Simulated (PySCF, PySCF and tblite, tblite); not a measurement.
# C₅H₂ClF₃S: telling isomers apart by computed NMR, part 3 of 4

PySCF and tblite. Atoms count from 0. The steps go on from the part before.

## 16. Single-point energy, isomer D, conformer 1: B3LYP/def2-SVP in acetonitrile

Job settings and geometry (Å):

```
{"job": {"xc": "B3LYP", "basis": "def2-SVP", "solvent": "acetonitrile", "kind": "sp"}, "charge": 0, "multiplicity": 1}
F     -2.127101     0.753945    -1.005614
C     -1.677118     0.074397     0.060411
F     -2.370509    -1.074033     0.098082
F     -2.046342     0.775845     1.143079
C     -0.203556    -0.169843     0.006983
C      0.363599    -1.409714    -0.008216
S      2.067646    -1.329650    -0.073482
C      2.040507     0.384812    -0.081158
C      0.769613     0.869532    -0.035154
Cl     0.372398     2.535438    -0.027911
H     -0.140481    -2.355484     0.015675
H      2.952541     0.944069    -0.118723
```

The log of the run:

```text
coarse grid: 13176 points
cycle   1  E = -1348.7266861273  dE =  1.868e+00  |g| = 9.373e-01  |ddm| = 4.334e+00
cycle   2  E = -1348.5448644996  dE =  1.818e-01  |g| = 1.431e+00  |ddm| = 1.913e+00
cycle   3  E = -1348.8800606233  dE = -3.352e-01  |g| = 8.785e-02  |ddm| = 1.185e+00
cycle   4  E = -1348.8810803847  dE = -1.020e-03  |g| = 6.031e-02  |ddm| = 1.618e-01
cycle   5  E = -1348.8820295686  dE = -9.492e-04  |g| = 1.149e-02  |ddm| = 7.767e-02
cycle   6  E = -1348.8820575343  dE = -2.797e-05  |g| = 3.885e-03  |ddm| = 1.682e-02
cycle   7  E = -1348.8820610384  dE = -3.504e-06  |g| = 6.770e-04  |ddm| = 4.119e-03
final grid: 125088 points
cycle   8  E = -1349.0375506704  dE = -3.330e-05  |g| = 7.061e-03  |ddm| = 3.519e-02
cycle   9  E = -1349.0375394053  dE =  1.127e-05  |g| = 1.025e-02  |ddm| = 1.635e-02
cycle  10  E = -1349.0375605529  dE = -2.115e-05  |g| = 7.292e-04  |ddm| = 1.042e-02
cycle  11  E = -1349.0375606813  dE = -1.284e-07  |g| = 2.608e-04  |ddm| = 1.245e-03
cycle  12  E = -1349.0375606980  dE = -1.671e-08  |g| = 8.086e-05  |ddm| = 3.209e-04
cycle  13  E = -1349.0375606995  dE = -1.527e-09  |g| = 1.461e-05  |ddm| = 9.351e-05
cycle  14  E = -1349.0375606996  dE = -5.002e-11  |g| = 3.713e-06  |ddm| = 2.372e-05
converged SCF energy = -1349.0375606996
```

Wall time 19 s (1 thread of Arm Neoverse N1, shared host).

This run: HOMO -6.90 eV, LUMO -1.01 eV; dipole 3.77 D.

## 17. Boltzmann average, isomer D: properties at wB97X-D/pcSseg-1 in acetonitrile

Job settings and geometry (Å):

```
{"job": {"study": "conf", "smiles": "FC(F)(F)c1cscc1Cl", "search": {"seed": 3909, "n_embed": 45, "ff_keep": 10, "window": 2.5, "nmax": 2, "temps": [250, 298.15, 350], "t_ref": 298.15, "order": 0.0005}, "level": {"nmr": {"xc": "wB97X-D", "basis": "pcSseg-1", "solvent": "acetonitrile"}, "sp": {"xc": "B3LYP", "basis": "def2-SVP", "solvent": "acetonitrile"}}, "kind": "conf"}, "charge": 0, "multiplicity": 1}
F     -2.127101     0.753945    -1.005614
C     -1.677118     0.074397     0.060411
F     -2.370509    -1.074033     0.098082
F     -2.046342     0.775845     1.143079
C     -0.203556    -0.169843     0.006983
C      0.363599    -1.409714    -0.008216
S      2.067646    -1.329650    -0.073482
C      2.040507     0.384812    -0.081158
C      0.769613     0.869532    -0.035154
Cl     0.372398     2.535438    -0.027911
H     -0.140481    -2.355484     0.015675
H      2.952541     0.944069    -0.118723
```

The log of the run:

```text
conformer  sym    E(xTB)   E(DFT)   G(298.15 K)  weight  dipole/D
    1     Cs      0.000    0.000    0.000   1.0000    3.768

mean shielding (ppm) by class
class atoms           250 K   298.15 K      350 K
  0 F  0,2,3        253.335    253.335    253.335
  1 C  1             56.436     56.436     56.436
  2 C  4             51.746     51.746     51.746
  3 C  5             44.024     44.024     44.024
  4 S  6             276.93     276.93     276.93
  5 C  7             48.995     48.995     48.995
  6 C  8             53.557     53.557     53.557
  7 Cl 9            780.288    780.288    780.288
  8 H  10            23.633     23.633     23.633
  9 H  11            24.167     24.167     24.167
```

The search (ETKDG, MMFF94s, GFN2-xTB) embedded 45 structures, kept 1 distinct ones after the force field and 1 after xTB; 1 was carried on (window 2.5 kcal/mol at the search's own energies). Energies: B3LYP/def2-SVP in acetonitrile with D3(BJ).

The conformers at 298 K:

```
no.  group  mirror pair  ΔE xTB  ΔE DFT    ΔG  weight (%)  μ (D)     A, B, C (GHz)
  1     Cs           no    0.00    0.00  0.00       100.0   3.77  1.31, 0.89, 0.58
```

Energies in kcal/mol. ΔG holds xTB vibrations and rotation, symmetry numbers and mirror pairs.

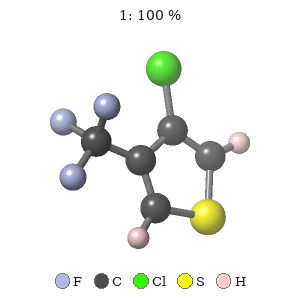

The one conformer.

Shifts against references run at the same level (1H TMS 31.81, 13C TMS 188.0 ppm of shielding), by class of atoms, at 298 K:

```
     atoms                                         environment    average
        C5                 aromatic CH next to the ring sulfur      144.0
        C7                 aromatic CH next to the ring sulfur      139.0
        C4                         substituted aromatic carbon      136.2
        C8                    aromatic carbon bearing chlorine      134.4
        C1                                          CF3 carbon      131.6
       H10  hydrogen on an aromatic CH next to the ring sulfur       8.17
       H11  hydrogen on an aromatic CH next to the ring sulfur       7.64
F0, F2, F3                             fluorine of a CF3 group  253.3 (σ)
        S6                                aromatic ring sulfur    277 (σ)
       Cl9                                chlorine bonded to C    780 (σ)
```

## 18. GFN2-xTB relaxation, isomer E, conformer 1

Job settings and geometry (Å):

```
{"job": {"xc": "GFN2-xTB", "basis": "xTB", "kind": "relax"}, "charge": 0, "multiplicity": 1}
F     -2.009400    -1.385800    -0.685100
C     -1.710000    -0.393600     0.185100
F     -1.877300    -0.909500     1.443000
F     -2.625100     0.594100     0.022000
C     -0.308100     0.087000     0.006400
C      0.045500     1.393400    -0.306800
S      1.745500     1.602900    -0.462500
C      2.022200    -0.029700    -0.121700
Cl     3.623700    -0.651200    -0.097800
C      0.860800    -0.744200     0.105400
H     -0.609900     2.241800    -0.445100
H      0.843300    -1.805900     0.331100
```

The log of the run:

```text
step      E/eV     max force
  0    -917.24707    1.705
  1    -917.32389    0.616
  2    -917.34335    0.445
  3    -917.34905    0.179
  4    -917.35155    0.132
  5    -917.35374    0.132
  6    -917.35611    0.146
  7    -917.35799    0.133
  8    -917.35880    0.054
  9    -917.35910    0.036
 10    -917.35910    0.036
 11    -917.35919    0.029
 12    -917.35935    0.020
 13    -917.35938    0.018
 14    -917.35944    0.016
 15    -917.35947    0.019
 16    -917.35951    0.019
 17    -917.35954    0.015
 18    -917.35957    0.017
 19    -917.35960    0.015
 20    -917.35963    0.014
 21    -917.35966    0.016
 22    -917.35969    0.015
 23    -917.35971    0.011
 24    -917.35972    0.008
 25    -917.35973    0.008
 26    -917.35973    0.007
 27    -917.35974    0.004
 28    -917.35974    0.004
```

Relaxing gained 0.113 eV and moved the atoms by 0.03 Å on average (rms).

## 19. Shieldings, isomer E, conformer 1: wB97X-D/pcSseg-1 in acetonitrile

Job settings and geometry (Å):

```
{"job": {"xc": "wB97X-D", "basis": "pcSseg-1", "solvent": "acetonitrile", "kind": "nmr", "pop": false}, "charge": 0, "multiplicity": 1}
F     -1.984583    -1.375256    -0.671903
C     -1.670206    -0.392866     0.189781
F     -1.857965    -0.903188     1.419119
F     -2.589970     0.567565     0.028790
C     -0.277349     0.108881    -0.008058
C      0.035512     1.400927    -0.306323
S      1.724581     1.625769    -0.463110
C      2.009979    -0.052299    -0.120152
Cl     3.591389    -0.683707    -0.085749
C      0.855194    -0.736025     0.101349
H     -0.638688     2.223420    -0.440229
H      0.803306    -1.783907     0.330459
```

The log of the run:

```text
coarse grid: 13176 points
cycle   1  E = -1349.1360700381  dE =  2.295e+00  |g| = 9.929e-01  |ddm| = 3.715e+00
cycle   2  E = -1349.1306414685  dE =  5.429e-03  |g| = 1.129e+00  |ddm| = 1.231e+00
cycle   3  E = -1349.3250965076  dE = -1.945e-01  |g| = 6.137e-02  |ddm| = 5.928e-01
cycle   4  E = -1349.3258468542  dE = -7.503e-04  |g| = 2.905e-02  |ddm| = 9.170e-02
cycle   5  E = -1349.3260377122  dE = -1.909e-04  |g| = 8.691e-03  |ddm| = 3.970e-02
cycle   6  E = -1349.3260583325  dE = -2.062e-05  |g| = 2.362e-03  |ddm| = 1.135e-02
cycle   7  E = -1349.3260605493  dE = -2.217e-06  |g| = 5.985e-04  |ddm| = 4.505e-03
final grid: 125088 points
cycle   8  E = -1349.4126152495  dE = -1.984e-04  |g| = 8.792e-03  |ddm| = 5.078e-02
cycle   9  E = -1349.4126185417  dE = -3.292e-06  |g| = 8.069e-03  |ddm| = 1.404e-02
cycle  10  E = -1349.4126275429  dE = -9.001e-06  |g| = 7.983e-04  |ddm| = 5.177e-03
cycle  11  E = -1349.4126276686  dE = -1.257e-07  |g| = 3.611e-04  |ddm| = 1.040e-03
cycle  12  E = -1349.4126276949  dE = -2.633e-08  |g| = 7.875e-05  |ddm| = 4.584e-04
cycle  13  E = -1349.4126276970  dE = -2.091e-09  |g| = 3.173e-05  |ddm| = 1.615e-04
cycle  14  E = -1349.4126276974  dE = -4.170e-10  |g| = 1.020e-05  |ddm| = 6.631e-05
converged SCF energy = -1349.4126276974

GIAO shielding tensors (ppm)
atom      isotropic    diamagn.    paramagn.     s11        s22        s33       span
  0 F      245.170     473.694    -228.524    164.354    233.242    337.915    173.561
  1 C       55.974     237.196    -181.222     52.231     52.632     63.059     10.828
  2 F      244.733     473.684    -228.951    163.594    233.096    337.510    173.916
  3 F      268.362     472.361    -203.998    188.446    259.884    356.756    168.310
  4 C       51.023     263.961    -212.938    -19.074     43.991    128.152    147.227
  5 C       46.644     252.957    -206.313    -39.977     34.256    145.652    185.629
  6 S      244.115    1054.771    -810.655     86.180    296.352    349.813    263.633
  7 C       36.676     262.125    -225.449    -47.761     61.278     96.511    144.271
  8 Cl     756.291    1144.810    -388.519    526.403    740.622   1001.846    475.443
  9 C       54.219     246.957    -192.738    -28.886     47.333    144.210    173.096
 10 H       23.866      30.072      -6.206     20.183     24.887     26.527      6.344
 11 H       24.228      30.225      -5.996     19.959     23.873     28.853      8.895
```

Run time: 63 s. Hardware: 1 thread of Arm Neoverse N1, shared host.

Key values: HOMO -9.03 eV, LUMO 0.58 eV; dipole 1.95 D.

## 20. Single-point energy, isomer E, conformer 1: B3LYP/def2-SVP in acetonitrile

The job, as its differences from that of step 19:

```diff
@@ -1,2 +1,2 @@
-{"job": {"xc": "wB97X-D", "basis": "pcSseg-1", "solvent": "acetonitrile", "kind": "nmr", "pop": false}, "charge": 0, "multiplicity": 1}
+{"job": {"xc": "B3LYP", "basis": "def2-SVP", "solvent": "acetonitrile", "kind": "sp"}, "charge": 0, "multiplicity": 1}
 F     -1.984583    -1.375256    -0.671903
```

The log of the run:

```text
coarse grid: 13176 points
cycle   1  E = -1348.7202693228  dE =  1.862e+00  |g| = 9.491e-01  |ddm| = 4.368e+00
cycle   2  E = -1348.5289474227  dE =  1.913e-01  |g| = 1.442e+00  |ddm| = 1.924e+00
cycle   3  E = -1348.8811524158  dE = -3.522e-01  |g| = 7.647e-02  |ddm| = 1.185e+00
cycle   4  E = -1348.8815742985  dE = -4.219e-04  |g| = 6.453e-02  |ddm| = 1.434e-01
cycle   5  E = -1348.8826537358  dE = -1.079e-03  |g| = 1.178e-02  |ddm| = 7.563e-02
cycle   6  E = -1348.8826835220  dE = -2.979e-05  |g| = 3.855e-03  |ddm| = 1.636e-02
cycle   7  E = -1348.8826871160  dE = -3.594e-06  |g| = 9.300e-04  |ddm| = 5.042e-03
final grid: 125088 points
cycle   8  E = -1349.0363209394  dE = -2.942e-05  |g| = 6.407e-03  |ddm| = 3.246e-02
cycle   9  E = -1349.0363086811  dE =  1.226e-05  |g| = 9.793e-03  |ddm| = 1.635e-02
cycle  10  E = -1349.0363297466  dE = -2.107e-05  |g| = 5.907e-04  |ddm| = 1.043e-02
cycle  11  E = -1349.0363298254  dE = -7.877e-08  |g| = 2.458e-04  |ddm| = 9.507e-04
cycle  12  E = -1349.0363298397  dE = -1.436e-08  |g| = 6.043e-05  |ddm| = 2.970e-04
cycle  13  E = -1349.0363298406  dE = -8.476e-10  |g| = 2.350e-05  |ddm| = 9.508e-05
converged SCF energy = -1349.0363298406
```

It took 17 s on 1 thread of Arm Neoverse N1, shared host.

This run: HOMO -6.78 eV, LUMO -1.03 eV; dipole 1.98 D.

## 21. Boltzmann average, isomer E: properties at wB97X-D/pcSseg-1 in acetonitrile

Job settings and geometry (Å):

```
{"job": {"study": "conf", "smiles": "FC(F)(F)c1csc(Cl)c1", "search": {"seed": 3909, "n_embed": 45, "ff_keep": 10, "window": 2.5, "nmax": 2, "temps": [250, 298.15, 350], "t_ref": 298.15, "order": 0.0005}, "level": {"nmr": {"xc": "wB97X-D", "basis": "pcSseg-1", "solvent": "acetonitrile"}, "sp": {"xc": "B3LYP", "basis": "def2-SVP", "solvent": "acetonitrile"}}, "kind": "conf"}, "charge": 0, "multiplicity": 1}
F     -1.984583    -1.375256    -0.671903
C     -1.670206    -0.392866     0.189781
F     -1.857965    -0.903188     1.419119
F     -2.589970     0.567565     0.028790
C     -0.277349     0.108881    -0.008058
C      0.035512     1.400927    -0.306323
S      1.724581     1.625769    -0.463110
C      2.009979    -0.052299    -0.120152
Cl     3.591389    -0.683707    -0.085749
C      0.855194    -0.736025     0.101349
H     -0.638688     2.223420    -0.440229
H      0.803306    -1.783907     0.330459
```

The log of the run:

```text
conformer  sym    E(xTB)   E(DFT)   G(298.15 K)  weight  dipole/D
    1     Cs      0.000    0.000    0.000   1.0000    1.984

mean shielding (ppm) by class
class atoms           250 K   298.15 K      350 K
  0 F  0,2,3        252.755    252.755    252.755
  1 C  1             55.974     55.974     55.974
  2 C  4             51.023     51.023     51.023
  3 C  5             46.644     46.644     46.644
  4 S  6            244.115    244.115    244.115
  5 C  7             36.676     36.676     36.676
  6 Cl 8             756.29     756.29     756.29
  7 C  9             54.219     54.219     54.219
  8 H  10            23.866     23.866     23.866
  9 H  11            24.228     24.228     24.228
```

The search (ETKDG, MMFF94s, GFN2-xTB) embedded 45 structures, kept 2 distinct ones after the force field and 1 after xTB; 1 was carried on (window 2.5 kcal/mol at the search's own energies). Energies: B3LYP/def2-SVP in acetonitrile with D3(BJ).

The conformers at 298 K:

```
no.  group  mirror pair  ΔE xTB  ΔE DFT    ΔG  weight (%)  μ (D)     A, B, C (GHz)
  1     Cs           no    0.00    0.00  0.00       100.0   1.98  2.07, 0.54, 0.46
```

Energies in kcal/mol. ΔG holds xTB vibrations and rotation, symmetry numbers and mirror pairs.

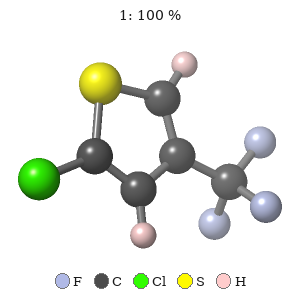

The one conformer.

Shifts against references run at the same level (1H TMS 31.81, 13C TMS 188.0 ppm of shielding), by class of atoms, at 298 K:

```
     atoms                                         environment    average
        C7                    aromatic carbon bearing chlorine      151.3
        C5                 aromatic CH next to the ring sulfur      141.3
        C4                         substituted aromatic carbon      137.0
        C9                                         aromatic CH      133.8
        C1                                          CF3 carbon      132.0
       H10  hydrogen on an aromatic CH next to the ring sulfur       7.94
       H11                          hydrogen on an aromatic CH       7.58
F0, F2, F3                             fluorine of a CF3 group  252.8 (σ)
        S6                                aromatic ring sulfur    244 (σ)
       Cl8                                chlorine bonded to C    756 (σ)
```

## 22. Shieldings, isomer D, conformer 1: revPBE/pcSseg-1 in methanol

Job settings and geometry (Å):

```
{"job": {"xc": "revPBE", "basis": "pcSseg-1", "solvent": "methanol", "scf": {"aux": "def2-universal-jkfit"}, "kind": "nmr", "pop": false}, "charge": 0, "multiplicity": 1}
F     -2.119111     0.754218    -1.007675
C     -1.685298     0.073170     0.060754
F     -2.361350    -1.081914     0.097710
F     -2.037906     0.775669     1.144922
C     -0.209313    -0.168841     0.007136
C      0.362628    -1.407357    -0.008304
S      2.069688    -1.334552    -0.073384
C      2.037195     0.383501    -0.080859
C      0.767879     0.871114    -0.035172
Cl     0.377823     2.535361    -0.028661
H     -0.151020    -2.353864     0.015957
H      2.949983     0.952810    -0.118450
```

The log of the run:

```text
final grid: 125088 points
cycle   1  E = -1349.1383615299  dE =  1.744e+00  |g| = 9.066e-01  |ddm| = 3.858e+00
cycle   2  E = -1348.8267231442  dE =  3.116e-01  |g| = 1.675e+00  |ddm| = 1.503e+00
cycle   3  E = -1349.2729997321  dE = -4.463e-01  |g| = 1.115e-01  |ddm| = 1.016e+00
cycle   4  E = -1349.2739737692  dE = -9.740e-04  |g| = 9.043e-02  |ddm| = 1.947e-01
cycle   5  E = -1349.2760908607  dE = -2.117e-03  |g| = 2.192e-02  |ddm| = 1.103e-01
cycle   6  E = -1349.2761919343  dE = -1.011e-04  |g| = 7.501e-03  |ddm| = 2.618e-02
cycle   7  E = -1349.2762042859  dE = -1.235e-05  |g| = 2.153e-03  |ddm| = 7.501e-03
cycle   8  E = -1349.2762052899  dE = -1.004e-06  |g| = 5.192e-04  |ddm| = 2.218e-03
cycle   9  E = -1349.2762053396  dE = -4.965e-08  |g| = 2.675e-04  |ddm| = 6.979e-04
cycle  10  E = -1349.2762053590  dE = -1.943e-08  |g| = 5.492e-05  |ddm| = 3.225e-04
cycle  11  E = -1349.2762053597  dE = -6.326e-10  |g| = 2.226e-05  |ddm| = 6.678e-05
converged SCF energy = -1349.2762053597

GIAO shielding tensors (ppm)
atom      isotropic    diamagn.    paramagn.     s11        s22        s33       span
  0 F      235.723     472.698    -236.975    162.862    227.943    316.365    153.503
  1 C       49.736     238.310    -188.574     40.222     48.990     59.997     19.775
  2 F      245.877     472.652    -226.775    175.045    222.733    339.854    164.809
  3 F      236.040     472.698    -236.658    163.253    228.384    316.482    153.229
  4 C       50.143     262.298    -212.155    -11.923     41.123    121.229    133.152
  5 C       50.486     252.118    -201.632    -30.382     35.576    146.264    176.647
  6 S      275.386    1055.172    -779.786    137.856    263.477    424.825    286.969
  7 C       54.174     254.986    -200.812    -19.712     50.861    131.374    151.086
  8 C       53.445     250.810    -197.366    -18.391     71.923    106.802    125.193
  9 Cl     745.043    1146.695    -401.652    495.333    762.199    977.596    482.263
 10 H       23.882      30.717      -6.835     20.097     24.870     26.678      6.582
 11 H       24.401      30.256      -5.855     20.440     25.938     26.823      6.383
```

Run time: 36 s. Hardware: 1 thread of Arm Neoverse N1, shared host.

In short: HOMO -6.13 eV, LUMO -1.78 eV; dipole 3.62 D.

(Continued in part 4 of 4.)
